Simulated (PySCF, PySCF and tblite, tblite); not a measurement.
**C₆H₇NO: conformers and averaged spectra**

Aim: find the conformers of C₆H₇NO (`COc1cccnc1`), weigh them, and average their properties.

Programs: PySCF 2.14.0 with density-fitted response routines of our own, and tblite 0.8.0. All values are computed, except where a source is named. Atoms count from 0 throughout.

## Step 1: The starting structure

15 atoms, charge 0, multiplicity 1; geometry from: MMFF94s geometry.

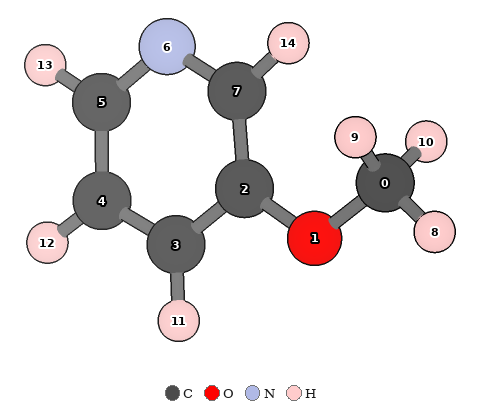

The starting geometry (carbon dark grey, oxygen red, nitrogen light blue, hydrogen pink), atoms numbered.

## Step 2: GFN2-xTB relaxation, conformer 1

Job settings and geometry (Å):

```
{"job": {"xc": "GFN2-xTB", "basis": "xTB", "kind": "relax"}, "charge": 0, "multiplicity": 1}
C     -2.572300     0.079600    -0.091200
O     -1.451100     0.933600     0.042100
C     -0.216500     0.315200     0.038000
C      0.870800     1.173100     0.166700
C      2.160500     0.638900     0.177900
C      2.306000    -0.728600     0.021100
N      1.276400    -1.580000    -0.118900
C      0.038700    -1.034600    -0.102100
H     -3.469800     0.709600    -0.056100
H     -2.649800    -0.633500     0.741200
H     -2.573500    -0.433600    -1.058700
H      0.716400     2.232300     0.290200
H      3.021700     1.286000     0.288800
H      3.300000    -1.187000     0.011000
H     -0.762000    -1.763000    -0.219300
```

Started as:

```
$ OMP_NUM_THREADS=1 python ens_run.py task.json out
```

One launch serves the whole session.

Log:

```text
step      E/eV     max force
  0    -636.24030    1.789
  1    -636.29748    0.864
  2    -636.31318    0.268
  3    -636.31975    0.207
  4    -636.32284    0.175
  5    -636.32560    0.133
  6    -636.32745    0.096
  7    -636.32832    0.062
  8    -636.32863    0.035
  9    -636.32863    0.035
 10    -636.32873    0.025
 11    -636.32887    0.016
 12    -636.32890    0.016
 13    -636.32894    0.012
 14    -636.32895    0.009
 15    -636.32897    0.009
 16    -636.32897    0.007
 17    -636.32898    0.005
 18    -636.32898    0.004
 19    -636.32898    0.006
 20    -636.32899    0.005
 21    -636.32899    0.006
 22    -636.32899    0.005
 23    -636.32899    0.005
 24    -636.32900    0.005
 25    -636.32900    0.004
```

Gain 0.089 eV; displacement 0.02 Å root mean square.

**GFN2-xTB relaxation, conformer 2**

Job settings and geometry (Å):

```
{"job": {"xc": "GFN2-xTB", "basis": "xTB", "kind": "relax"}, "charge": 0, "multiplicity": 1}
C     -2.458600    -0.340900     0.378100
O     -1.532400     0.715200     0.568400
C     -0.227400     0.451800     0.220600
C      0.254200    -0.720300    -0.335100
C      1.609400    -0.830400    -0.635500
C      2.426000     0.261200    -0.406200
N      1.994000     1.427200     0.117500
C      0.678200     1.494800     0.421900
H     -3.440000     0.017700     0.715500
H     -2.215100    -1.218200     0.984100
H     -2.555500    -0.597100    -0.683700
H     -0.387100    -1.586600    -0.513800
H      2.012100    -1.738500    -1.057500
H      3.496000     0.226700    -0.637300
H      0.341600     2.445300     0.841100
```

Log:

```text
step      E/eV     max force
  0    -636.22341    1.945
  1    -636.28858    0.677
  2    -636.30021    0.252
  3    -636.30695    0.217
  4    -636.31070    0.176
  5    -636.31268    0.135
  6    -636.31402    0.119
  7    -636.31495    0.090
  8    -636.31538    0.045
  9    -636.31557    0.040
 10    -636.31557    0.040
 11    -636.31565    0.029
 12    -636.31577    0.020
 13    -636.31580    0.021
 14    -636.31588    0.019
 15    -636.31591    0.017
 16    -636.31594    0.015
 17    -636.31597    0.022
 18    -636.31602    0.021
 19    -636.31606    0.015
 20    -636.31608    0.015
 21    -636.31610    0.012
 22    -636.31613    0.016
 23    -636.31615    0.015
 24    -636.31616    0.008
 25    -636.31617    0.006
 26    -636.31618    0.007
 27    -636.31618    0.006
 28    -636.31618    0.004
```

The energy fell by 0.093 eV, and the atoms moved 0.03 Å (root mean square).

## Step 3: Shieldings, conformer 1: PBE0/pcSseg-1 in chloroform

Job settings and geometry (Å):

```
{"job": {"xc": "PBE0", "basis": "pcSseg-1", "solvent": "chloroform", "kind": "nmr", "pop": true}, "charge": 0, "multiplicity": 1}
C     -2.574460     0.074030    -0.091315
O     -1.444636     0.903281     0.046748
C     -0.215248     0.326085     0.035053
C      0.881596     1.180002     0.178202
C      2.153318     0.644520     0.172383
C      2.292874    -0.729476     0.023690
N      1.263063    -1.542614    -0.111571
C      0.042005    -1.037127    -0.106725
H     -3.433707     0.741583    -0.053198
H     -2.641701    -0.651499     0.725246
H     -2.568969    -0.456036    -1.048741
H      0.706822     2.239052     0.290312
H      3.019187     1.279144     0.280814
H      3.266309    -1.199891     0.011913
H     -0.750868    -1.763064    -0.222022
```

Log:

```text
coarse grid: 13008 points
cycle   1  E = -362.2428557823  dE =  1.447e+00  |g| = 5.009e-01  |ddm| = 3.675e+00
cycle   2  E = -362.2098932778  dE =  3.296e-02  |g| = 6.749e-01  |ddm| = 1.028e+00
cycle   3  E = -362.2915627448  dE = -8.167e-02  |g| = 8.792e-02  |ddm| = 5.612e-01
cycle   4  E = -362.2929995770  dE = -1.437e-03  |g| = 2.904e-02  |ddm| = 7.899e-02
cycle   5  E = -362.2931879434  dE = -1.884e-04  |g| = 6.996e-03  |ddm| = 2.752e-02
cycle   6  E = -362.2931976455  dE = -9.702e-06  |g| = 2.910e-03  |ddm| = 8.042e-03
final grid: 127056 points
cycle   7  E = -362.3494744322  dE = -3.286e-05  |g| = 1.202e-02  |ddm| = 3.958e-02
cycle   8  E = -362.3494407037  dE =  3.373e-05  |g| = 1.809e-02  |ddm| = 2.062e-02
cycle   9  E = -362.3495026837  dE = -6.198e-05  |g| = 1.468e-03  |ddm| = 1.315e-02
cycle  10  E = -362.3495031684  dE = -4.847e-07  |g| = 2.224e-04  |ddm| = 1.430e-03
cycle  11  E = -362.3495031769  dE = -8.531e-09  |g| = 1.264e-04  |ddm| = 2.878e-04
cycle  12  E = -362.3495031809  dE = -4.051e-09  |g| = 3.127e-05  |ddm| = 1.310e-04
cycle  13  E = -362.3495031811  dE = -1.978e-10  |g| = 1.263e-05  |ddm| = 3.243e-05
converged SCF energy = -362.3495031811

GIAO shielding tensors (ppm)
atom      isotropic    diamagn.    paramagn.     s11        s22        s33       span
  0 C      130.309     245.439    -115.130    101.291    110.571    179.065     77.774
  1 O      237.475     398.260    -160.785    149.118    271.379    291.929    142.811
  2 C       24.189     257.058    -232.869    -60.861     12.034    121.395    182.256
  3 C       55.052     252.055    -197.003    -38.463     33.804    169.814    208.277
  4 C       56.995     256.974    -199.978    -55.764     51.022    175.728    231.491
  5 C       39.127     251.571    -212.445    -67.049     34.555    149.874    216.923
  6 N      -83.685     332.373    -416.058   -385.692   -171.485    306.121    691.812
  7 C       50.576     254.569    -203.993    -37.294     37.130    151.893    189.188
  8 H       27.275      27.689      -0.414     22.904     25.946     32.974     10.070
  9 H       27.717      29.307      -1.590     24.487     25.215     33.450      8.963
 10 H       27.712      29.326      -1.614     24.472     25.221     33.444      8.973
 11 H       24.000      31.575      -7.575     20.312     23.535     28.153      7.841
 12 H       24.067      30.210      -6.143     21.198     23.684     27.320      6.122
 13 H       23.134      28.945      -5.811     19.196     23.666     26.539      7.343
 14 H       23.257      32.258      -9.001     18.415     22.602     28.753     10.338
```

Wall time 22 s (1 thread of Arm Neoverse V1, shared host); peak memory 0.87 GiB.

This run: HOMO -6.87 eV, LUMO -0.77 eV; dipole 2.19 D.

## Step 4: Shieldings, conformer 2: PBE0/pcSseg-1 in chloroform

Job settings and geometry (Å):

```
{"job": {"xc": "PBE0", "basis": "pcSseg-1", "solvent": "chloroform", "kind": "nmr", "pop": false}, "charge": 0, "multiplicity": 1}
C     -2.463666    -0.335490     0.379502
O     -1.514897     0.688487     0.565233
C     -0.227656     0.446583     0.211098
C      0.258187    -0.739450    -0.330502
C      1.608188    -0.821660    -0.638405
C      2.419917     0.272255    -0.396951
N      1.963559     1.404236     0.118745
C      0.686029     1.490402     0.412231
H     -3.410495     0.073874     0.727050
H     -2.215472    -1.223869     0.969120
H     -2.554472    -0.611501    -0.675994
H     -0.387626    -1.585153    -0.512870
H      2.014579    -1.728244    -1.060274
H      3.477335     0.251829    -0.620890
H      0.342077     2.425691     0.830995
```

Log:

```text
coarse grid: 13008 points
cycle   1  E = -362.2436937748  dE =  1.449e+00  |g| = 4.994e-01  |ddm| = 3.672e+00
cycle   2  E = -362.2122364444  dE =  3.146e-02  |g| = 6.683e-01  |ddm| = 1.027e+00
cycle   3  E = -362.2921031941  dE = -7.987e-02  |g| = 9.030e-02  |ddm| = 5.722e-01
cycle   4  E = -362.2936035910  dE = -1.500e-03  |g| = 3.068e-02  |ddm| = 8.112e-02
cycle   5  E = -362.2938120986  dE = -2.085e-04  |g| = 9.034e-03  |ddm| = 3.110e-02
cycle   6  E = -362.2938296642  dE = -1.757e-05  |g| = 3.747e-03  |ddm| = 1.109e-02
cycle   7  E = -362.2938331156  dE = -3.451e-06  |g| = 7.551e-04  |ddm| = 3.660e-03
final grid: 127056 points
cycle   8  E = -362.3497658199  dE = -3.808e-05  |g| = 1.148e-02  |ddm| = 4.393e-02
cycle   9  E = -362.3497390855  dE =  2.673e-05  |g| = 1.692e-02  |ddm| = 2.017e-02
cycle  10  E = -362.3497912703  dE = -5.218e-05  |g| = 1.680e-03  |ddm| = 1.267e-02
cycle  11  E = -362.3497919046  dE = -6.342e-07  |g| = 2.046e-04  |ddm| = 1.672e-03
cycle  12  E = -362.3497919099  dE = -5.351e-09  |g| = 1.430e-04  |ddm| = 3.113e-04
cycle  13  E = -362.3497919151  dE = -5.183e-09  |g| = 3.077e-05  |ddm| = 1.458e-04
cycle  14  E = -362.3497919153  dE = -2.077e-10  |g| = 9.108e-06  |ddm| = 2.848e-05
converged SCF energy = -362.3497919153

GIAO shielding tensors (ppm)
atom      isotropic    diamagn.    paramagn.     s11        s22        s33       span
  0 C      130.895     245.952    -115.057    102.307    111.463    178.915     76.608
  1 O      236.742     398.007    -161.265    131.656    279.378    299.191    167.535
  2 C       23.651     257.536    -233.885    -62.830     13.734    120.048    182.878
  3 C       65.349     257.566    -192.217    -27.635     37.863    185.819    213.454
  4 C       57.069     256.589    -199.520    -56.518     51.069    176.655    233.173
  5 C       40.479     251.596    -211.118    -64.713     36.403    149.746    214.460
  6 N      -83.543     332.319    -415.862   -379.627   -171.903    300.901    680.528
  7 C       41.024     249.959    -208.934    -49.268     35.141    137.200    186.468
  8 H       27.244      27.761      -0.518     22.832     25.930     32.970     10.138
  9 H       27.801      29.733      -1.931     24.403     25.439     33.561      9.158
 10 H       27.798      29.725      -1.927     24.400     25.435     33.559      9.159
 11 H       24.300      33.490      -9.190     20.173     23.528     29.200      9.027
 12 H       24.067      31.016      -6.950     21.168     23.470     27.562      6.393
 13 H       23.176      28.796      -5.620     19.234     23.612     26.683      7.449
 14 H       23.037      30.341      -7.304     18.673     22.463     27.976      9.303
```

Wall time 20 s (1 thread of Arm Neoverse V1, shared host); peak memory 0.96 GiB.

Key values: HOMO -6.81 eV, LUMO -0.72 eV; dipole 4.61 D.

## Step 5: Couplings, conformer 1: B3LYP/6-31G*+pcJ-1

Job settings and geometry (Å):

```
{"job": {"xc": "B3LYP", "basis": {"default": "6-31G*", "H": "pcJ-1"}, "nuclei": ["H", "F", "P", "Si", "B"], "kind": "j"}, "charge": 0, "multiplicity": 1}
C     -2.574460     0.074030    -0.091315
O     -1.444636     0.903281     0.046748
C     -0.215248     0.326085     0.035053
C      0.881596     1.180002     0.178202
C      2.153318     0.644520     0.172383
C      2.292874    -0.729476     0.023690
N      1.263063    -1.542614    -0.111571
C      0.042005    -1.037127    -0.106725
H     -3.433707     0.741583    -0.053198
H     -2.641701    -0.651499     0.725246
H     -2.568969    -0.456036    -1.048741
H      0.706822     2.239052     0.290312
H      3.019187     1.279144     0.280814
H      3.266309    -1.199891     0.011913
H     -0.750868    -1.763064    -0.222022
```

Log:

```text
coarse grid: 13008 points
cycle   1  E = -362.8034327473  dE =  1.404e+00  |g| = 5.747e-01  |ddm| = 3.899e+00
cycle   2  E = -362.7375868050  dE =  6.585e-02  |g| = 8.342e-01  |ddm| = 1.297e+00
cycle   3  E = -362.8718834717  dE = -1.343e-01  |g| = 1.181e-01  |ddm| = 7.518e-01
cycle   4  E = -362.8748258320  dE = -2.942e-03  |g| = 3.373e-02  |ddm| = 1.302e-01
cycle   5  E = -362.8750847892  dE = -2.590e-04  |g| = 8.747e-03  |ddm| = 3.454e-02
cycle   6  E = -362.8751001981  dE = -1.541e-05  |g| = 4.023e-03  |ddm| = 1.161e-02
cycle   7  E = -362.8751041249  dE = -3.927e-06  |g| = 9.871e-04  |ddm| = 4.358e-03
final grid: 127056 points
cycle   8  E = -362.8099711888  dE = -4.069e-05  |g| = 7.014e-03  |ddm| = 3.094e-02
cycle   9  E = -362.8099615018  dE =  9.687e-06  |g| = 9.728e-03  |ddm| = 1.595e-02
cycle  10  E = -362.8099824534  dE = -2.095e-05  |g| = 2.132e-03  |ddm| = 1.001e-02
cycle  11  E = -362.8099835830  dE = -1.130e-06  |g| = 2.696e-04  |ddm| = 2.305e-03
cycle  12  E = -362.8099835964  dE = -1.337e-08  |g| = 1.655e-04  |ddm| = 4.015e-04
cycle  13  E = -362.8099836026  dE = -6.239e-09  |g| = 2.956e-05  |ddm| = 1.570e-04
cycle  14  E = -362.8099836028  dE = -1.653e-10  |g| = 1.056e-05  |ddm| = 2.963e-05
converged SCF energy = -362.8099836028

Indirect spin-spin couplings (Hz)
  i      j    bonds     total        FC       PSO       DSO        SD
  8 H    9 H    2    -12.504   -11.906     1.985    -2.583         -
  8 H   10 H    2    -12.512   -11.915     1.984    -2.581         -
  8 H   11 H    5     -0.175     0.059     0.562    -0.796         -
  8 H   12 H    6     -0.307     0.018     0.670    -0.995         -
  8 H   13 H    7     -0.368    -0.009     0.707    -1.065         -
  8 H   14 H    5     -0.241     0.110     0.809    -1.161         -
  9 H   10 H    2     -9.377    -8.873     1.904    -2.408         -
  9 H   11 H    5     -0.439    -0.068     0.805    -1.175         -
  9 H   12 H    6     -0.353    -0.009     0.659    -1.003         -
  9 H   13 H    7     -0.444    -0.133     0.564    -0.874         -
  9 H   14 H    5      0.508    -0.197    -1.383     2.088         -
 10 H   11 H    5     -0.440    -0.069     0.808    -1.179         -
 10 H   12 H    6     -0.353    -0.008     0.660    -1.005         -
 10 H   13 H    7     -0.444    -0.134     0.564    -0.875         -
 10 H   14 H    5      0.507    -0.200    -1.389     2.097         -
 11 H   12 H    3      9.264     9.505     0.222    -0.464         -
 11 H   13 H    4      0.678     1.342     1.239    -1.903         -
 11 H   14 H    4      2.415     3.109     1.321    -2.016         -
 12 H   13 H    3      4.999     5.189     0.322    -0.513         -
 13 H   14 H    4     -1.556    -0.833     1.271    -1.995         -
```

It took 23 s on 1 thread of Arm Neoverse V1, shared host; peak memory 0.93 GiB.

This run: HOMO -6.31 eV, LUMO -0.49 eV; dipole 1.72 D.

## Step 6: Couplings, conformer 2: B3LYP/6-31G*+pcJ-1

Job settings and geometry (Å):

```
{"job": {"xc": "B3LYP", "basis": {"default": "6-31G*", "H": "pcJ-1"}, "nuclei": ["H", "F", "P", "Si", "B"], "kind": "j"}, "charge": 0, "multiplicity": 1}
C     -2.463666    -0.335490     0.379502
O     -1.514897     0.688487     0.565233
C     -0.227656     0.446583     0.211098
C      0.258187    -0.739450    -0.330502
C      1.608188    -0.821660    -0.638405
C      2.419917     0.272255    -0.396951
N      1.963559     1.404236     0.118745
C      0.686029     1.490402     0.412231
H     -3.410495     0.073874     0.727050
H     -2.215472    -1.223869     0.969120
H     -2.554472    -0.611501    -0.675994
H     -0.387626    -1.585153    -0.512870
H      2.014579    -1.728244    -1.060274
H      3.477335     0.251829    -0.620890
H      0.342077     2.425691     0.830995
```

Log:

```text
coarse grid: 13008 points
cycle   1  E = -362.8029863943  dE =  1.406e+00  |g| = 5.754e-01  |ddm| = 3.897e+00
cycle   2  E = -362.7363028378  dE =  6.668e-02  |g| = 8.352e-01  |ddm| = 1.337e+00
cycle   3  E = -362.8715229872  dE = -1.352e-01  |g| = 1.276e-01  |ddm| = 7.997e-01
cycle   4  E = -362.8748901428  dE = -3.367e-03  |g| = 4.125e-02  |ddm| = 1.392e-01
cycle   5  E = -362.8752482233  dE = -3.581e-04  |g| = 1.760e-02  |ddm| = 5.309e-02
cycle   6  E = -362.8753298908  dE = -8.167e-05  |g| = 5.239e-03  |ddm| = 2.332e-02
cycle   7  E = -362.8753365057  dE = -6.615e-06  |g| = 1.371e-03  |ddm| = 5.579e-03
final grid: 127056 points
cycle   8  E = -362.8098354920  dE = -4.014e-05  |g| = 6.857e-03  |ddm| = 3.361e-02
cycle   9  E = -362.8098284282  dE =  7.064e-06  |g| = 9.112e-03  |ddm| = 1.462e-02
cycle  10  E = -362.8098466983  dE = -1.827e-05  |g| = 1.649e-03  |ddm| = 8.561e-03
cycle  11  E = -362.8098472920  dE = -5.937e-07  |g| = 2.628e-04  |ddm| = 1.725e-03
cycle  12  E = -362.8098473024  dE = -1.040e-08  |g| = 1.693e-04  |ddm| = 4.251e-04
cycle  13  E = -362.8098473102  dE = -7.727e-09  |g| = 3.162e-05  |ddm| = 1.865e-04
cycle  14  E = -362.8098473104  dE = -2.075e-10  |g| = 1.143e-05  |ddm| = 3.200e-05
converged SCF energy = -362.8098473104

Indirect spin-spin couplings (Hz)
  i      j    bonds     total        FC       PSO       DSO        SD
  8 H    9 H    2    -12.615   -12.021     1.982    -2.577         -
  8 H   10 H    2    -12.609   -12.015     1.982    -2.577         -
  8 H   11 H    5     -0.417    -0.050     0.814    -1.181         -
  8 H   12 H    6     -0.243     0.097     0.724    -1.064         -
  8 H   13 H    7     -0.361    -0.009     0.700    -1.052         -
  8 H   14 H    5     -0.219     0.004     0.561    -0.785         -
  9 H   10 H    2     -9.100    -8.592     1.910    -2.418         -
  9 H   11 H    5      0.405    -0.285    -1.387     2.077         -
  9 H   13 H    7     -0.469    -0.161     0.572    -0.880         -
  9 H   14 H    5     -0.395    -0.034     0.806    -1.167         -
 10 H   11 H    5      0.407    -0.283    -1.386     2.076         -
 10 H   13 H    7     -0.470    -0.161     0.572    -0.881         -
 10 H   14 H    5     -0.395    -0.034     0.806    -1.167         -
 11 H   12 H    3      9.438     9.611     0.090    -0.263         -
 11 H   13 H    4      0.522     1.166     1.203    -1.848         -
 11 H   14 H    4      2.540     3.232     1.321    -2.014         -
 12 H   13 H    3      5.224     5.430     0.302    -0.508         -
 13 H   14 H    4     -1.544    -0.802     1.310    -2.052         -
```

It took 23 s on 1 thread of Arm Neoverse V1, shared host; peak memory 1.1 GiB.

In short: HOMO -6.26 eV, LUMO -0.45 eV; dipole 3.48 D.

## Step 7: Excited states, conformer 1: PBE0/def2-SVPD in chloroform

Job settings and geometry (Å):

```
{"job": {"xc": "PBE0", "basis": "def2-SVPD", "nstates": 6, "ntriplets": 0, "solvent": "chloroform", "kind": "uv"}, "charge": 0, "multiplicity": 1}
C     -2.574460     0.074030    -0.091315
O     -1.444636     0.903281     0.046748
C     -0.215248     0.326085     0.035053
C      0.881596     1.180002     0.178202
C      2.153318     0.644520     0.172383
C      2.292874    -0.729476     0.023690
N      1.263063    -1.542614    -0.111571
C      0.042005    -1.037127    -0.106725
H     -3.433707     0.741583    -0.053198
H     -2.641701    -0.651499     0.725246
H     -2.568969    -0.456036    -1.048741
H      0.706822     2.239052     0.290312
H      3.019187     1.279144     0.280814
H      3.266309    -1.199891     0.011913
H     -0.750868    -1.763064    -0.222022
```

Log:

```text
coarse grid: 13008 points
cycle   1  E = -362.0461919479  dE =  1.372e+00  |g| = 4.733e-01  |ddm| = 9.456e+00
cycle   2  E = -362.0123543452  dE =  3.384e-02  |g| = 6.501e-01  |ddm| = 4.027e+00
cycle   3  E = -362.0925458508  dE = -8.019e-02  |g| = 8.196e-02  |ddm| = 2.225e+00
cycle   4  E = -362.0938068240  dE = -1.261e-03  |g| = 2.959e-02  |ddm| = 1.833e-01
cycle   5  E = -362.0940108805  dE = -2.041e-04  |g| = 7.080e-03  |ddm| = 1.031e-01
cycle   6  E = -362.0940211661  dE = -1.029e-05  |g| = 3.070e-03  |ddm| = 3.244e-02
cycle   7  E = -362.0940235691  dE = -2.403e-06  |g| = 6.172e-04  |ddm| = 9.247e-03
final grid: 127056 points
cycle   8  E = -362.1491584686  dE = -4.203e-05  |g| = 1.058e-02  |ddm| = 2.033e-01
cycle   9  E = -362.1491336119  dE =  2.486e-05  |g| = 1.567e-02  |ddm| = 7.471e-02
cycle  10  E = -362.1491815694  dE = -4.796e-05  |g| = 1.693e-03  |ddm| = 3.959e-02
cycle  11  E = -362.1491822599  dE = -6.905e-07  |g| = 2.430e-04  |ddm| = 4.878e-03
cycle  12  E = -362.1491822690  dE = -9.113e-09  |g| = 1.614e-04  |ddm| = 2.058e-03
cycle  13  E = -362.1491822755  dE = -6.423e-09  |g| = 3.396e-05  |ddm| = 1.001e-03
cycle  14  E = -362.1491822757  dE = -2.352e-10  |g| = 1.067e-05  |ddm| = 1.043e-04
converged SCF energy = -362.1491822757

Static polarisability (au): isotropic 100.015, principal 62.078 104.787 133.180

Singlet excitations
state   eV       nm        f      main configurations
  1   4.9643    249.8   0.00448   H-1->L 0.99
  2   5.0686    244.6   0.10371   H->L 0.91
  3   5.6554    219.2   0.00003   H-1->L+1 1.00
  4   5.9628    207.9   0.15072   H->L+1 0.80, H-2->L 0.17
  5   6.6749    185.7   0.01023   H->L+2 0.96
  6   6.8484    181.0   0.49025   H-2->L 0.71, H->L+1 0.17
```

Wall time 37 s (1 thread of Arm Neoverse V1, shared host); peak memory 0.99 GiB.

In short: HOMO -6.89 eV, LUMO -0.83 eV; dipole 2.20 D; S1 4.96 eV.

(Part 1 of 2 ends here.)
